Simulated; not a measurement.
**From contact to tunnelling in a linear Hf chain**

Wanted: the passage from contact to tunnelling in a linear Hf chain.

Program: an electronic-structure code. Level of theory: DFT PBE, plane waves, PAW; relaxation of a chain's period, in the first sound run; inputs show where later runs differ. Results are calculated unless marked as measured.

## Step 1: The structure

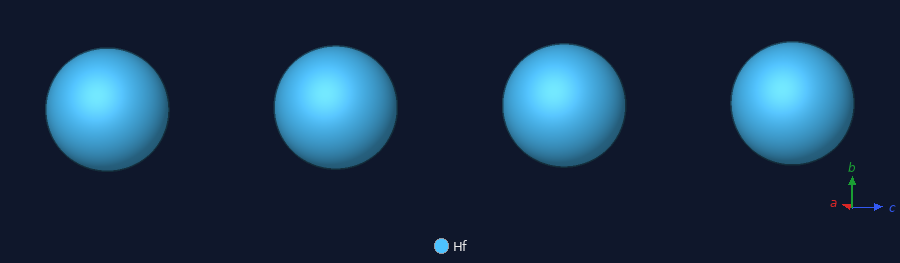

The cell as given, from the side, with the c axis across the page (hafnium blue). 1×1×3 cells are drawn. Some periodic images of atoms are drawn too.

The cell holds 1 atom: 1 Hf. Its edges and angles: a = 7.500 Å, b = 7.500 Å, c = 3.255 Å, α = 90.0°, β = 90.0°, γ = 90.0°. Vacuum lies along a and b. The structure's axis is c.

## Step 2: Relaxation of atoms and period

Band widths follow the bond lengths, so the chain is relaxed first. The atoms and the third cell vector are free; the box across stays fixed as vacuum. Moments are seeded so that a magnetic state can form if it lies lower. A Fermi-Dirac smearing is set since the result may be a metal. The pressure printed is a third of the stress's trace over the whole box, vacuum included; only the stress along the axis is relaxed.

Contents of input.yaml:

```yaml
crystal:
  lattice:
    - [7.5, 0.0, 0.0]
    - [0.0, 7.5, 0.0]
    - [0.0, 0.0, 3.255]
  atoms:
    - { symbol: Hf, position: [0.5, 0.5, 0.0], spin: 1.0 }
magnetization:
  spin_polarized: true
kpoints:
  mp_grid: { grid: [1, 1, 25] }
scf:
  occupations: { method: fermi_dirac, width: 0.05 }
hamiltonian:
  xc: pbe
relax:
  cell: { fix: [a, b, alpha, beta, gamma] }
  max_steps: 60
```

On the command line:

```bash
$ dft run input.yaml --threads 4 --pin off --max-ram 8192MiB --backend cpu --events-out ev --progress --plain --runs-dir out
```

Numbers of over 12 decimals in the logs are rounded to 6 here.

Log:

```text
Engine: dft, aarch64-unknown-linux-gnu
Pseudopotentials: kind: paw
Pseudopotential: Hf, paw, valence charge 26, recommended cutoff 420 eV (normal), Hf.paw
Functional definition: PBE
  parameter kappa = 0.804
  parameter beta = 0.066725
  exchange = pbe_x(kappa = kappa, mu = beta*pi^2/3)
  correlation = pbe_c(beta = beta)
Crystal: 1 atoms, lattice volume = 183.094 Å³
Basis set: ecut = 420 eV, 3587 PW (Γ), exchange–correlation on 108×108×48 points (8 copies of the dense FFT grid, shifted against one another)
Bands: 18, of which v1, the nominal top of the filled ones, is band 13 counted from 1 (12 counted from 0)
Symmetry: 16 space group operations
Space group: P4/mmm (ITA 123), of the structure as read, at distance tolerance 5.7e-5 Å
Magnetic group: BNS 123.339 (UNI 999), of the structure as read, at distance tolerance 5.7e-5 Å
k-points: 13 of 25
Non-local potential: Hf, projectors of the file, l = 0: 3, l = 1: 2, l = 2: 2, l = 3: 3
PAW form: soft (Blöchl's): semilocal exchange-correlation on the pseudo side does not see the compensation charge
PAW one-centre angular grid: Hf, 590 points (default); XC on 64 Gauss nodes
Initial density: superposition of atomic densities (neutral atoms: chi_scale 0, normalization atom)
Starting moments: Σ|m| = 1 μB on 1 of 1 site
Initial wavefunctions: pseudopotential atomic-orbital guess
Functional: x = pbe(κ = 0.804, μ = 0.219515), c = pbe(β = 0.066725)
SCF iter   1: F=—  HF=-15716.484122 eV  |F-HF|=—  |Δ(HF+E_count)|=         —  Δρ=1.04e-2 (↑1.04e-2 ↓7.28e-3)  dr2=9.14e-1  dr2_m=1.10e-2  M=1.057 μB ∫|m|=1.057 μB  β_m=0.30  ethr=3.10e-3  ⟨swp⟩=4.8  Hψ=1968  notcnv=0
Mixer restart at iter 1: flushing history
preconditioner: auto → LDOS  [metal: Δε(μ)=0.048 eV  Ē_g=11.971 eV  σ=0.050 eV  W_gap=0.23  n_scr=22 (ndim 8)  ℏωp=11.6 eV  f_vac=0.642  D(μ)=4.92/eV (n_scr^D=30)]
spin=Collinear: LDOS preconditioning applied to the charge; magnetization (m = ρ↑ − ρ↓) channel mixes plain (no charge-response kernel on spin).
SCF iter   2: F=—  HF=-15716.428983 eV  |F-HF|=—  |Δ(HF+E_count)|=   5.51e-2  Δρ=6.89e-3 (↑6.89e-3 ↓5.04e-3)  dr2=4.48e-1  dr2_m=5.14e-3  M=1.089 μB ∫|m|=1.089 μB  β_m=0.59  ethr=3.10e-3  ⟨swp⟩=1.7  Hψ=704  notcnv=0
SCF iter   3: F=—  HF=-15716.358791 eV  |F-HF|=—  |Δ(HF+E_count)|=   7.02e-2  Δρ=2.49e-3 (↑2.45e-3 ↓2.49e-3)  dr2=3.00e-2  dr2_m=1.15e-3  M=1.181 μB ∫|m|=1.181 μB  β_m=0.80  ethr=1.72e-3  ⟨swp⟩=2.1  Hψ=668  notcnv=0
SCF iter   4: F=—  HF=-15716.436070 eV  |F-HF|=—  |Δ(HF+E_count)|=         —  Δρ=2.30e-3 (↑2.30e-3 ↓1.67e-3)  dr2=6.91e-3  dr2_m=4.93e-3  M=1.435 μB ∫|m|=1.435 μB  β_m=0.80  ethr=1.16e-4  ⟨swp⟩=2.3  Hψ=902  notcnv=0
Mixer restart at iter 4: flushing history
SCF iter   5: F=—  HF=-15716.446888 eV  |F-HF|=—  |Δ(HF+E_count)|=   1.08e-2  Δρ=2.01e-3 (↑2.01e-3 ↓1.76e-3)  dr2=3.68e-3  dr2_m=4.50e-3  M=1.612 μB ∫|m|=1.612 μB  β_m=0.80  ethr=2.66e-5  ⟨swp⟩=2.1  Hψ=939  notcnv=0
SCF iter   6: F=—  HF=-15716.454942 eV  |F-HF|=—  |Δ(HF+E_count)|=   8.05e-3  Δρ=2.45e-3 (↑2.45e-3 ↓2.30e-3)  dr2=4.66e-3  dr2_m=8.11e-3  M=1.819 μB ∫|m|=1.819 μB  β_m=0.45  ethr=1.42e-5  ⟨swp⟩=2.5  Hψ=948  notcnv=0
SCF iter   7: F=-15716.481150 eV  HF=-15716.475742 eV  |F-HF|=5.41e-3  |Δ(HF+E_count)|=   2.08e-2  Δρ=3.19e-3 (↑3.05e-3 ↓3.19e-3)  dr2=6.70e-3  dr2_m=1.47e-2  M=2.187 μB ∫|m|=2.187 μB  β_m=0.27  ethr=1.42e-5  ⟨swp⟩=2.0  Hψ=920  notcnv=0
SCF iter   8: F=-15716.496361 eV  HF=-15716.490664 eV  |F-HF|=5.70e-3  |Δ(HF+E_count)|=   1.49e-2  Δρ=2.37e-3 (↑2.37e-3 ↓2.35e-3)  dr2=4.43e-3  dr2_m=8.41e-3  M=2.376 μB ∫|m|=2.376 μB  β_m=0.87  ethr=1.42e-5  ⟨swp⟩=2.0  Hψ=879  notcnv=0
SCF iter   9: F=-15716.502762 eV  HF=-15716.501716 eV  |F-HF|=1.05e-3  |Δ(HF+E_count)|=   1.11e-2  Δρ=9.97e-4 (↑8.31e-4 ↓9.97e-4)  dr2=5.28e-4  dr2_m=1.28e-3  M=2.463 μB ∫|m|=2.463 μB  β_m=0.93  ethr=1.42e-5  ⟨swp⟩=2.0  Hψ=921  notcnv=0
SCF iter  10: F=-15716.503164 eV  HF=-15716.502975 eV  |F-HF|=1.89e-4  |Δ(HF+E_count)|=   1.26e-3  Δρ=7.13e-4 (↑5.73e-4 ↓7.13e-4)  dr2=2.75e-4  dr2_m=6.29e-4  M=2.471 μB ∫|m|=2.471 μB  β_m=0.96  ethr=2.03e-6  ⟨swp⟩=2.6  Hψ=791  notcnv=0
SCF iter  11: F=-15716.503343 eV  HF=-15716.503323 eV  |F-HF|=2.02e-5  |Δ(HF+E_count)|=   3.48e-4  Δρ=1.99e-4 (↑1.21e-4 ↓1.99e-4)  dr2=1.76e-5  dr2_m=4.01e-5  M=2.475 μB ∫|m|=2.475 μB  β_m=0.98  ethr=1.06e-6  ⟨swp⟩=2.0  Hψ=784  notcnv=0
SCF iter  12: F=-15716.503366 eV  HF=-15716.503365 eV  |F-HF|=1.12e-6  |Δ(HF+E_count)|=   4.14e-5  Δρ=2.56e-5 (↑2.28e-5 ↓2.56e-5)  dr2=1.11e-6  dr2_m=6.80e-7  M=2.476 μB ∫|m|=2.476 μB  β_m=0.99  ethr=6.78e-8  ⟨swp⟩=2.4  Hψ=846  notcnv=0
SCF iter  13: F=-15716.503367 eV  HF=-15716.503367 eV  |F-HF|=3.91e-7  |Δ(HF+E_count)|=   1.90e-6  Δρ=1.97e-5 (↑1.97e-5 ↓1.17e-5)  dr2=4.41e-7  dr2_m=3.06e-7  M=2.476 μB ∫|m|=2.476 μB  β_m=1.00  ethr=4.26e-9  ⟨swp⟩=2.1  Hψ=818  notcnv=0
SCF iter  14: F=-15716.503367 eV  HF=-15716.503367 eV  |F-HF|=2.47e-7  |Δ(HF+E_count)|=   3.23e-7  Δρ=1.74e-5 (↑1.74e-5 ↓1.24e-5)  dr2=3.12e-7  dr2_m=3.11e-7  M=2.476 μB ∫|m|=2.476 μB  β_m=0.96  ethr=1.70e-9  ⟨swp⟩=2.6  Hψ=845  notcnv=0
SCF iter  15: F=-15716.503367 eV  HF=-15716.503367 eV  |F-HF|=1.60e-7  |Δ(HF+E_count)|=   2.50e-7  Δρ=1.32e-5 (↑1.32e-5 ↓1.15e-5)  dr2=1.57e-7  dr2_m=2.15e-7  M=2.476 μB ∫|m|=2.476 μB  β_m=0.97  ethr=1.20e-9  ⟨swp⟩=2.5  Hψ=836  notcnv=0
SCF iter  16: F=-15716.503367 eV  HF=-15716.503367 eV  |F-HF|=1.19e-8  |Δ(HF+E_count)|=   2.54e-7  Δρ=2.12e-6 (↑2.12e-6 ↓1.30e-6)  dr2=6.22e-9  dr2_m=2.43e-9  M=2.475 μB ∫|m|=2.475 μB  β_m=0.85  ethr=6.05e-10  ⟨swp⟩=2.0  Hψ=828  notcnv=0
SCF iter  17: F=-15716.503367 eV  HF=-15716.503367 eV  |F-HF|=8.24e-10  |Δ(HF+E_count)|=   3.32e-9  Δρ=6.29e-7 (↑6.29e-7 ↓4.16e-7)  dr2=1.03e-9  dr2_m=2.85e-10  M=2.475 μB ∫|m|=2.475 μB  ethr=2.39e-11  ⟨swp⟩=2.1  Hψ=1661  notcnv=0
at 2 of the mixer's solves, the last at iteration 7, it left a direction of its history that read negative out of its fit and stepped the other way along it
SCF 1 converged in 17 iterations: F = -15716.503367 eV  dr2 = 1.03e-9
  greatest PAW one-centre occupation: 0.999 electrons in one spin orbital (limit 2), on the Hf atom at site 0 (counted from 0), in its partial waves of l = 0
relax step   1: F+E_penalty+E_count = -15716.50336740 eV  Δ(F+E_penalty+E_count) = +0.000e0 eV  max|allowed force component| = 0.000e0 eV/Å  Δτ_max = 0.0000 Å  P = -1.205 GPa  Ω = 183.094 Å³  fix = [a, b, alpha, beta, gamma]  reactions: a -0.323, b -0.323 GPa  (17 SCF iters, dr2 threshold 1.00e-7 eV, accepted)
Crystal: 1 atoms, lattice volume = 174.232 Å³
[...]
WARN: the starting moments were not kept: the SCF closed with an absolute magnetisation of 2.3e-5 μB, where they sum to 1 μB in size (1 site). That is at most 0.1 of that sum. Measured as dr2_m measures the in/out step, that magnetisation stands 5.8e-11 eV from none, at or under the dr2_threshold of 1.0e-7 eV: it is no larger than a step whose dr2_m would equal this threshold. The system may hold no moment; this SCF  [...]
SCF 3 converged in 15 iterations: F = -15716.893998 eV  dr2 = 8.33e-11
relax step   3: F+E_penalty+E_count = -15716.89399760 eV  Δ(F+E_penalty+E_count) = -2.482e-1 eV  max|allowed force component| = 0.000e0 eV/Å  Δτ_max = 0.0000 Å  P = -1.539 GPa  Ω = 165.306 Å³  energy of the carried Pulay correction = +7.454e-4 eV  fix = [a, b, alpha, beta, gamma]  reactions: a -0.341, b -0.341 GPa  (15 SCF iters, dr2 threshold 1.00e-7 eV, accepted)
[...]
relax step   4: F+E_penalty+E_count = -15717.09061968 eV  Δ(F+E_penalty+E_count) = -1.966e-1 eV  max|allowed force component| = 0.000e0 eV/Å  Δτ_max = 0.0000 Å  P = -1.163 GPa  Ω = 156.380 Å³  energy of the carried Pulay correction = +1.140e-3 eV  fix = [a, b, alpha, beta, gamma]  reactions: a -0.345, b -0.345 GPa  (12 SCF iters, dr2 threshold 1.00e-7 eV, accepted)
[...]
relax step   5: F+E_penalty+E_count = -15717.17644064 eV  Δ(F+E_penalty+E_count) = -8.582e-2 eV  max|allowed force component| = 0.000e0 eV/Å  Δτ_max = 0.0000 Å  P = -0.371 GPa  Ω = 147.454 Å³  energy of the carried Pulay correction = +1.550e-3 eV  fix = [a, b, alpha, beta, gamma]  reactions: a -0.374, b -0.374 GPa  (22 SCF iters, dr2 threshold 1.00e-7 eV, accepted)
[...]
relax step   6: F+E_penalty+E_count = -15717.17786700 eV  Δ(F+E_penalty+E_count) = -1.426e-3 eV  max|allowed force component| = 0.000e0 eV/Å  Δτ_max = 0.0000 Å  P = -0.235 GPa  Ω = 146.112 Å³  energy of the carried Pulay correction = +1.613e-3 eV  fix = [a, b, alpha, beta, gamma]  reactions: a -0.377, b -0.377 GPa  (11 SCF iters, dr2 threshold 1.00e-7 eV, accepted)
[...]
relax step   7: F+E_penalty+E_count = -15717.17788346 eV  Δ(F+E_penalty+E_count) = -1.646e-5 eV  max|allowed force component| = 0.000e0 eV/Å  Δτ_max = 0.0000 Å  P = -0.251 GPa  Ω = 146.264 Å³  energy of the carried Pulay correction = +1.606e-3 eV  fix = [a, b, alpha, beta, gamma]  reactions: a -0.377, b -0.377 GPa  (8 SCF iters, dr2 threshold 6.29e-9 eV, accepted)
Basis set: ecut = 420 eV, 2873 PW (Γ), exchange–correlation on 108×108×36 points (8 copies of the dense FFT grid, shifted against one another)
Initial wavefunctions: pseudopotential atomic-orbital guess (no wavefunctions were taken with the density)
iter 1 solved again at ethr=3.72e-8 eV; its pass at ethr=3.10e-3 eV (dr2=9.68e-6 eV) is discarded
SCF iter   1: F=—  HF=-15717.177029 eV  |F-HF|=—  |Δ(HF+E_count)|=         —  Δρ=3.51e-5 (↑3.37e-5 ↓3.51e-5)  dr2=1.05e-6  dr2_m=3.31e-9  M=0.168 μB ∫|m|=0.168 μB  β_m=0.65  ethr=3.72e-8  ⟨swp⟩=4.0  Hψ=3614  notcnv=0
preconditioner: auto → LDOS  [metal: Δε(μ)=0.075 eV  Ē_g=12.050 eV  σ=0.050 eV  W_gap=0.36  n_scr=20 (ndim 8)  ℏωp=13.0 eV  f_vac=0.661  D(μ)=2.59/eV (n_scr^D=12)]
spin=Collinear: LDOS preconditioning applied to the charge; magnetization (m = ρ↑ − ρ↓) channel mixes plain (no charge-response kernel on spin).
SCF iter   2: F=—  HF=-15717.177029 eV  |F-HF|=—  |Δ(HF+E_count)|=   1.09e-7  Δρ=1.99e-5 (↑1.99e-5 ↓1.96e-5)  dr2=1.29e-6  dr2_m=2.51e-9  M=0.168 μB ∫|m|=0.168 μB  β_m=0.38  ethr=4.04e-9  ⟨swp⟩=2.8  Hψ=831  notcnv=0
SCF iter   3: F=—  HF=-15717.177027 eV  |F-HF|=—  |Δ(HF+E_count)|=   1.28e-6  Δρ=1.23e-5 (↑1.20e-5 ↓1.23e-5)  dr2=1.74e-7  dr2_m=1.52e-9  M=0.168 μB ∫|m|=0.168 μB  β_m=0.53  ethr=4.04e-9  ⟨swp⟩=2.1  Hψ=811  notcnv=0
SCF iter   4: F=—  HF=-15717.177028 eV  |F-HF|=—  |Δ(HF+E_count)|=   3.26e-7  Δρ=2.30e-6 (↑2.30e-6 ↓1.96e-6)  dr2=5.38e-9  dr2_m=8.34e-10  M=0.168 μB ∫|m|=0.168 μB  β_m=0.77  ethr=6.70e-10  ⟨swp⟩=2.0  Hψ=776  notcnv=0
SCF iter   5: F=—  HF=-15717.177028 eV  |F-HF|=—  |Δ(HF+E_count)|=   1.65e-8  Δρ=5.93e-7 (↑5.93e-7 ↓4.17e-7)  dr2=4.91e-10  dr2_m=2.62e-10  M=0.168 μB ∫|m|=0.168 μB  β_m=0.88  ethr=2.07e-11  ⟨swp⟩=2.0  Hψ=788  notcnv=0
SCF iter   6: F=—  HF=-15717.177028 eV  |F-HF|=—  |Δ(HF+E_count)|=  9.17e-10  Δρ=3.12e-7 (↑3.12e-7 ↓2.93e-7)  dr2=1.08e-10  dr2_m=1.08e-10  M=0.168 μB ∫|m|=0.168 μB  β_m=0.94  ethr=1.89e-12  ⟨swp⟩=2.0  Hψ=817  notcnv=0
SCF iter   7: F=—  HF=-15717.177028 eV  |F-HF|=—  |Δ(HF+E_count)|=  4.95e-10  Δρ=1.51e-7 (↑1.51e-7 ↓1.06e-7)  dr2=2.97e-11  dr2_m=1.58e-11  M=0.168 μB ∫|m|=0.169 μB  β_m=0.93  ethr=1.00e-12  ⟨swp⟩=2.2  Hψ=812  notcnv=0
SCF iter   8: F=-15717.177028 eV  HF=-15717.177028 eV  |F-HF|=3.64e-12  |Δ(HF+E_count)|=  8.00e-11  Δρ=3.91e-8 (↑3.91e-8 ↓2.46e-8)  dr2=6.28e-12  dr2_m=6.36e-13  M=0.168 μB ∫|m|=0.169 μB  ethr=1.00e-12  ⟨swp⟩=4.3  Hψ=2351  notcnv=0
SCF 8 converged in 8 iterations: F = -15717.177028 eV  dr2 = 6.28e-12
relax step   8: F+E_penalty+E_count = -15717.17702782 eV  Δ(F+E_penalty+E_count) = +8.556e-4 eV  max|allowed force component| = 0.000e0 eV/Å  Δτ_max = 0.0000 Å  P = -0.255 GPa  Ω = 146.264 Å³  fix = [a, b, alpha, beta, gamma]  reactions: a -0.380, b -0.380 GPa  stress off target by 4.91e-3 GPa on what of the cell is left free  SCF on the basis re-selected at this cell (its energy is not comparable with the rows above)  (8 SCF iters)
basis re-selected at this cell: Δ(F+E_penalty+E_count) = +8.556e-4 eV, ΔP = -0.003 GPa vs the last step (what re-selecting the basis moved, of the pressure what is left beyond the Pulay correction that the steps carried, after the strain that the cell walked since its last selection, with what the two solves' SCF thresholds leave and, on support functions, any second-order correction that the steps lacked; it is no measure of the basis error at this ecutwfc). The dense FFT grid was sized anew with the basis: this SCF ran on 54×54×18 points, the steps before it on 54×54×24, so part of this shift can come from that change (see relax.cell in the input reference). [rest of the remark cut]
SCF converged after 8 iterations
Magnetization: 0.1685 μB (13.0842 up, 12.9158 down)
Absolute magnetization: 0.1694 μB (∫|ρ↑−ρ↓|, with the PAW one-centre terms)
Spin contamination: 0.0007 ħ² per cell (⟨S²⟩ above its minimum at these occupations)
Per-site moments (μB) at R_I (Å): [(0.063028, 1.072600)]
Free energy (F): -15717.177028 eV
Harris-Foulkes:  -15717.177028 eV  (|F-HF|=3.64e-12)
Internal energy: -15717.155001 eV  (E = F + TS)
E sigma→0 (E₀):  -15717.166015 eV
Entropy (-TS):   -0.022027 eV (-22.027 meV/atom)
Fermi energy:    0.372982 eV
--- Per-component energies (eV) ---
  E_band       = -484.090539
  E_kinetic    = 425.903339
  E_local      = -11772.778725  (includes V_loc(G=0)·N_el)
  E_nonlocal   = -1244.502471
  E_hartree    = 5474.325610
  E_xc         = -297.834905
  E_vxc        = -263.012714  (∫ρ·V_xc dr)
  E_paw        = -6927.759997  (= ΣΔE_a)
  E_vpaw       = 1421.649148  (= ΣTr[D̂ρ^β])
  E_aug_tail   = -0.000001  (compensation charges beyond the density's cutoff)
  E_ewald      = -1374.507851
  E_smearing   = -0.022027  (= −TS)
  E_closure    = -0.000000  (closes the sum)
  Σ components = -15717.177028   (vs F -15717.177028, Δ=0.00e0)
--- Forces (eV/Å), atoms counted from 1 ---
  atom   1  Hf     0.00000000     0.00000000     0.00000000
  max |Σ_I F_I| component: 5.05e-29 eV/Å
--- Stress (GPa, compression-positive) ---
       -0.379568       0.000000       0.000000
        0.000000      -0.379568       0.000000
        0.000000       0.000000      -0.004913
  P = ⅓ Tr σ = -0.2547 GPa (-2.547 kbar)
--- Relaxed structure (7 steps of the walk, 7 accepted, 1 SCFs on fresh bases) ---
  F+E_penalty+E_count = -15717.17702782 eV   max|allowed force component| = 0.000e0 eV/Å   (the final SCF, on the basis selected at the relaxed cell)
  cell:  # Å, volume = 146.2636 Å³
    - [7.5, 0.0, 0.0]
    - [0.0, 7.5, 0.0]
    - [0.0, 0.0, 2.600243]
  atoms:
    - { symbol: Hf, position: [0.5, 0.5, 0.0] }
```

Run time: 20 s. Hardware: 4 threads of Arm Neoverse V2, shared host; peak memory 0.47 GiB.

The steps of the relaxation:

```tsv
step	energy less that of the first step (eV)	largest force component (eV/Å)	pressure (GPa)	volume (Å³)
1	0.0000	0.0000	-1.20	183.09
2	-0.1424	0.0000	-0.91	174.23
3	-0.3906	0.0000	-1.54	165.31
4	-0.5873	0.0000	-1.16	156.38
5	-0.6731	0.0000	-0.37	147.45
6	-0.6745	0.0000	-0.23	146.11
7	-0.6745	0.0000	-0.25	146.26
8*	-0.6737	0.0000	-0.25	146.26
```

Relaxation steps marked * repeat the geometry before them on a plane-wave basis chosen anew for their cell, so energy and pressure can jump there.

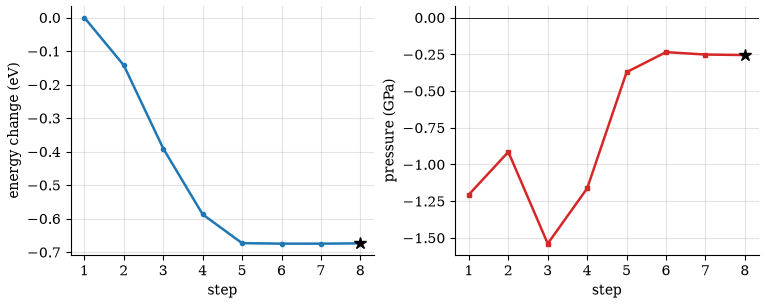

Energy and pressure along the relaxation. Stars mark steps on a basis chosen anew.

```tsv
cell as run	before	after	change
c (Å)	3.255	2.600	-20.1 %
```

Final coordinates:

```xyz
1
Lattice="7.5000 0.0000 0.0000 0.0000 7.5000 0.0000 0.0000 0.0000 2.6002" Properties=species:S:1:pos:R:3
Hf    3.7500    3.7500    0.0000
```

Numbers from this step:

| Property | Result |
| --- | --- |
| energy at zero smearing | -15717.1660 eV |
| total moment | 0.1685 μB |
| absolute moment | 0.1694 μB |
| cell length along the wire | 2.600 Å |

The cell's length comes to 2.600 Å with an absolute moment of 0.17 μB a cell. That is -20 % against the start, more than a small adjustment.

The cell shrank by 20.1 % in its periodic edges.

[end of part 1 of 5]

[Logs are printed without paths, hosts, clocks, repeated set-up lines and the standing remarks that a program may print on its own settings, such as how far it seeks lower states.]

[Hosts, paths, dates, database ids (printed as entryN), source tags and the programs' standing remarks are cut or masked in the printed files.]
